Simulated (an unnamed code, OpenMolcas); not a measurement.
## A ladder of methods for BF (SMILES [B]F)

BF: 2 atoms, total charge 0, spin state singlet. As SMILES, `[B]F`. The coordinates come from a PBE0-D4/def2-TZVP relaxation.

```csv
atom,x (Å),y (Å),z (Å)
B,0.0000,0.0000,-0.0094
F,0.0000,0.0000,1.2537
```

Quantity: the HOMO–LUMO gap, in eV. The values are calculated.

```csv
level,kind,program,value (eV),CPU time
SVWN5/def2-TZVPPD,LDA,OpenMolcas,4.48,-
revPBE/def2-TZVPPD,GGA,OpenMolcas,4.71,-
TPSS/def2-TZVPPD,meta-GGA,OpenMolcas,5.01,-
B3LYP/def2-TZVPPD,global hybrid,unnamed code,6.50,1.9 s
PBE0/def2-TZVPPD,global hybrid,unnamed code,6.97,1.5 s
r2SCAN0/def2-TZVPPD,hybrid meta-GGA,unnamed code,7.32,2.7 s
wB97M-V/def2-TZVPPD,range-separated hybrid,unnamed code,11.31,9.7 s
PBE-QIDH/def2-TZVPPD,double hybrid,unnamed code,10.85,2.2 s
```

The values span 4.48 to 11.31 eV. Orbital gaps aren't excitation energies, and those of double hybrids come from the SCF part alone; they tend to grow with the share of exact exchange. CPU times are rough (shared hosts, several kinds of processor): they show what a rung costs within a factor of a few.

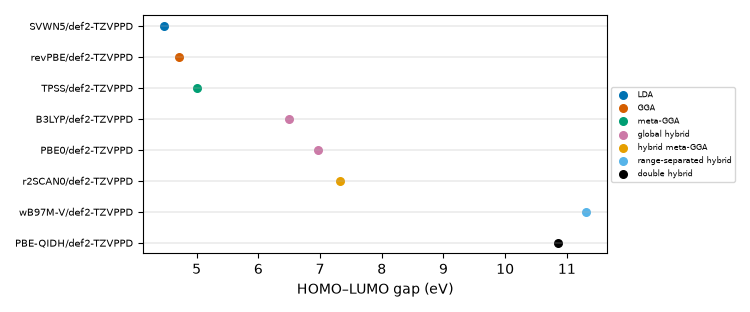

The values of the table, level by level.

Hardware used for the timed runs behind this: one thread of Arm Neoverse V1 or Arm Neoverse V2. The machines were shared, and the unnamed code was a development build.
